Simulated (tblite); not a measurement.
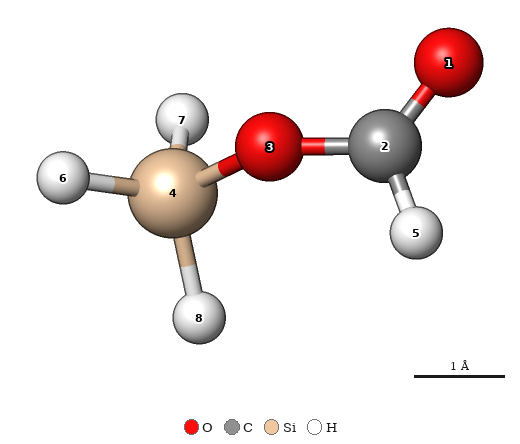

*The structure as given in the input (ball-and-stick view, seen at a tilt; atoms are numbered from 1 in the order of the input).*

Run report: CH4O2Si, saddle-point search

The run: saddle-point search of CH4O2Si, SMILES O=CO[SiH3]. Method and program: GFN2-xTB saddle search (eigenvector following) and harmonic vibrations, gas phase (tblite 0.8.0).

### Input
```
{"job": {"xc": "GFN2-xTB", "basis": "xTB", "kind": "saddle"}, "charge": 0, "multiplicity": 1}
O      1.977869     0.826354     1.237629
C      1.507693     0.189836     0.350105
O      0.320408    -0.374100     0.368085
Si    -1.190300    -0.175314    -0.230057
H      2.055205    -0.032011    -0.589839
H     -1.758202    -1.478004     0.073390
H     -1.824808     0.945825     0.455318
H     -1.087865     0.097414    -1.664630
```

The first line tells a small driver script what to run in tblite; the rest is the geometry in Å.

Hardware: 1 CPU thread, shared host.

Launched with:
```bash
OMP_NUM_THREADS=1 python <driver script> task.json out
```

### The program's output
```
step      E/eV     max force
  0    -383.26616   0.0124
  1    -383.26674   0.2759
  2    -383.26677   0.0491
  3    -383.26631   0.0137
  4    -383.26661   0.0182
  5    -383.26694   0.0149
  6    -383.26731   0.0154
  7    -383.26749   0.0300
  8    -383.26752   0.0102
  9    -383.26753   0.0014
lowest wavenumbers (cm-1): -120.3 108.4 143.2 544.8 593.8 625.7
```

### Trajectory as extended XYZ (Å, eV, eV/Å), 10 frames, from step=0 to step=9
```
8
Properties=species:S:1:pos:R:3:forces:R:3 step=0 energy=-383.26616
O     1.9779    0.8264    1.2376   -0.0100  -0.0070  -0.0020
C     1.5077    0.1898    0.3501    0.0040   0.0050   0.0070
O     0.3204   -0.3741    0.3681    0.0020  -0.0060  -0.0090
Si   -1.1903   -0.1753   -0.2301    0.0000   0.0000  -0.0010
H     2.0552   -0.0320   -0.5898    0.0060   0.0070   0.0010
H    -1.7582   -1.4780    0.0734   -0.0030   0.0020   0.0060
H    -1.8248    0.9458    0.4553    0.0070   0.0030   0.0000
H    -1.0879    0.0974   -1.6646   -0.0060  -0.0040  -0.0020
8
Properties=species:S:1:pos:R:3:forces:R:3 step=1 energy=-383.26674
O     1.9704    0.7634    1.2917   -0.0870  -0.1270  -0.2290
C     1.5055    0.1932    0.3539    0.0850   0.0780   0.1150
O     0.3303   -0.3975    0.3377    0.0490   0.0260  -0.0060
Si   -1.1874   -0.1825   -0.2370   -0.0160  -0.0010  -0.0010
H     2.0486    0.0655   -0.6109   -0.0470   0.0250   0.1190
H    -1.7766   -1.4630    0.1198    0.0090   0.0220  -0.0060
H    -1.7787    0.9762    0.4272    0.0100  -0.0200  -0.0120
H    -1.1121    0.0446   -1.6824   -0.0020  -0.0030   0.0200
8
Properties=species:S:1:pos:R:3:forces:R:3 step=2 energy=-383.26677
O     1.9846    0.7996    1.2549    0.0140   0.0190   0.0430
C     1.5064    0.1915    0.3526   -0.0120  -0.0100  -0.0210
O     0.3213   -0.3767    0.3670   -0.0110  -0.0090  -0.0010
Si   -1.1888   -0.1783   -0.2329    0.0030   0.0000   0.0000
H     2.0433    0.0048   -0.6001    0.0110   0.0000  -0.0220
H    -1.7634   -1.4736    0.0871   -0.0040  -0.0040   0.0050
H    -1.8117    0.9551    0.4422    0.0000   0.0070   0.0010
H    -1.0916    0.0777   -1.6708   -0.0010  -0.0030  -0.0060
8
Properties=species:S:1:pos:R:3:forces:R:3 step=3 energy=-383.26631
O     1.9835    0.8153    1.2441   -0.0080  -0.0100  -0.0050
C     1.5072    0.1907    0.3513    0.0050   0.0050   0.0070
O     0.3197   -0.3728    0.3708    0.0030  -0.0040  -0.0060
Si   -1.1898   -0.1764   -0.2312    0.0000   0.0000  -0.0010
H     2.0484   -0.0186   -0.5953    0.0020   0.0090   0.0030
H    -1.7595   -1.4770    0.0777   -0.0020   0.0020   0.0050
H    -1.8221    0.9488    0.4496    0.0060   0.0030  -0.0010
H    -1.0875    0.0901   -1.6670   -0.0040  -0.0040  -0.0020
8
Properties=species:S:1:pos:R:3:forces:R:3 step=4 energy=-383.26661
O     1.9857    0.8045    1.2516   -0.0080  -0.0130  -0.0100
C     1.5068    0.1914    0.3522    0.0060   0.0070   0.0080
O     0.3202   -0.3741    0.3696    0.0030  -0.0030  -0.0040
Si   -1.1893   -0.1776   -0.2324   -0.0010   0.0000  -0.0010
H     2.0445   -0.0037   -0.5996   -0.0010   0.0090   0.0060
H    -1.7617   -1.4752    0.0837   -0.0010   0.0020   0.0040
H    -1.8168    0.9527    0.4445    0.0050   0.0020  -0.0020
H    -1.0894    0.0820   -1.6697   -0.0030  -0.0040  -0.0010
8
Properties=species:S:1:pos:R:3:forces:R:3 step=5 energy=-383.26694
O     1.9846    0.7944    1.2598   -0.0060  -0.0110  -0.0080
C     1.5065    0.1919    0.3528    0.0050   0.0050   0.0050
O     0.3218   -0.3779    0.3647    0.0030  -0.0010  -0.0030
Si   -1.1888   -0.1787   -0.2335   -0.0010  -0.0010  -0.0010
H     2.0433    0.0120   -0.6024   -0.0020   0.0080   0.0060
H    -1.7646   -1.4728    0.0910   -0.0010   0.0020   0.0030
H    -1.8095    0.9575    0.4400    0.0040   0.0010  -0.0020
H    -1.0933    0.0736   -1.6724   -0.0020  -0.0030   0.0000
8
Properties=species:S:1:pos:R:3:forces:R:3 step=6 energy=-383.26731
O     1.9796    0.7812    1.2717   -0.0060  -0.0100  -0.0100
C     1.5061    0.1926    0.3533    0.0040   0.0040   0.0060
O     0.3253   -0.3853    0.3540    0.0040   0.0010  -0.0020
Si   -1.1882   -0.1803   -0.2350   -0.0010   0.0000   0.0000
H     2.0448    0.0343   -0.6047   -0.0030   0.0050   0.0060
H    -1.7692   -1.4686    0.1026    0.0000   0.0020   0.0020
H    -1.7973    0.9646    0.4344    0.0030   0.0000  -0.0020
H    -1.1011    0.0617   -1.6763   -0.0010  -0.0020   0.0010
8
Properties=species:S:1:pos:R:3:forces:R:3 step=7 energy=-383.26749
O     1.9748    0.7677    1.2836   -0.0100  -0.0150  -0.0240
C     1.5058    0.1932    0.3538    0.0080   0.0080   0.0120
O     0.3287   -0.3923    0.3431    0.0070   0.0040  -0.0020
Si   -1.1877   -0.1819   -0.2365   -0.0010   0.0000   0.0000
H     2.0462    0.0565   -0.6068   -0.0050   0.0040   0.0130
H    -1.7736   -1.4645    0.1141    0.0010   0.0030   0.0000
H    -1.7851    0.9716    0.4288    0.0020  -0.0020  -0.0020
H    -1.1092    0.0497   -1.6801   -0.0010  -0.0010   0.0020
8
Properties=species:S:1:pos:R:3:forces:R:3 step=8 energy=-383.26752
O     1.9729    0.7608    1.2890   -0.0040  -0.0050  -0.0080
C     1.5058    0.1935    0.3541    0.0030   0.0030   0.0040
O     0.3303   -0.3950    0.3379    0.0020   0.0010   0.0000
Si   -1.1875   -0.1827   -0.2373    0.0000   0.0000   0.0000
H     2.0467    0.0671   -0.6073   -0.0020   0.0010   0.0040
H    -1.7755   -1.4624    0.1195    0.0000   0.0010   0.0000
H    -1.7794    0.9747    0.4259    0.0000  -0.0010  -0.0010
H    -1.1133    0.0439   -1.6819    0.0000   0.0000   0.0010
8
Properties=species:S:1:pos:R:3:forces:R:3 step=9 energy=-383.26753
O     1.9724    0.7597    1.2898    0.0000  -0.0010  -0.0010
C     1.5058    0.1935    0.3541    0.0000   0.0000   0.0000
O     0.3306   -0.3953    0.3367    0.0000   0.0000   0.0000
Si   -1.1875   -0.1827   -0.2374    0.0000   0.0000   0.0000
H     2.0471    0.0686   -0.6071    0.0000   0.0000   0.0000
H    -1.7757   -1.4620    0.1205    0.0000   0.0000   0.0000
H    -1.7787    0.9752    0.4255    0.0000   0.0000   0.0000
H    -1.1141    0.0430   -1.6821    0.0000   0.0000   0.0000
```

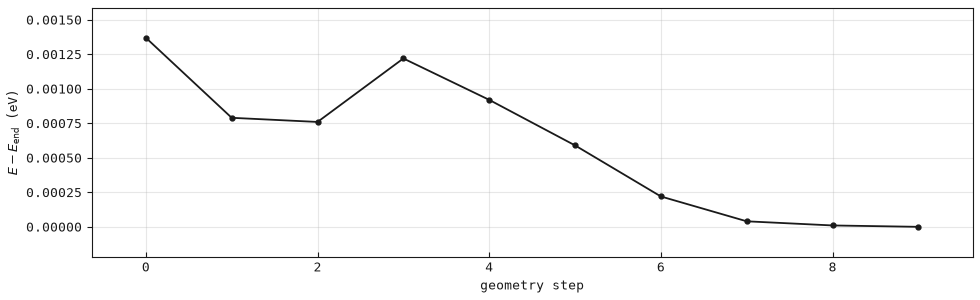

*Progress of the saddle-point search, step by step (steps are counted from 0).*

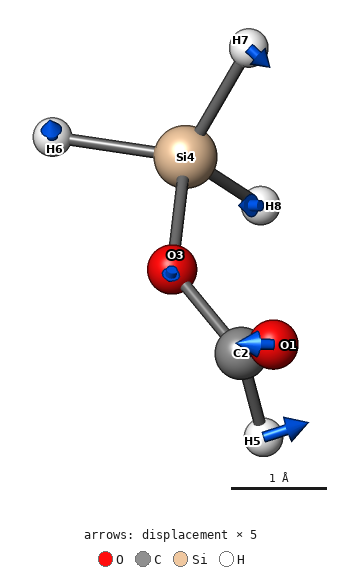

*The starting structure with the displacements as blue arrows, magnified 5 times (ball-and-stick view, seen at an oblique angle). The two geometries are laid on each other by the best rigid fit.*

Over 9 geometry steps the energy falls by 0.001 eV. The largest force component goes from 0.01 to 0.001 eV/Å. The atom that moves furthest after the best rigid fit is H5 (0.10 Å). Largest moves by element: H 0.10 Å, O 0.09 Å, Si 0.01 Å, C 0.01 Å. (Atoms are counted from 1 in the order of the input.)

### Key numbers

```csv
quantity,value
outcome,converged
total energy,−383.2675 eV
point group,C1
wall time,1.3 s
peak memory,0.19 GiB
```

Hardware: one thread of Intel Xeon Platinum 8259CL. The machine was shared with other jobs.
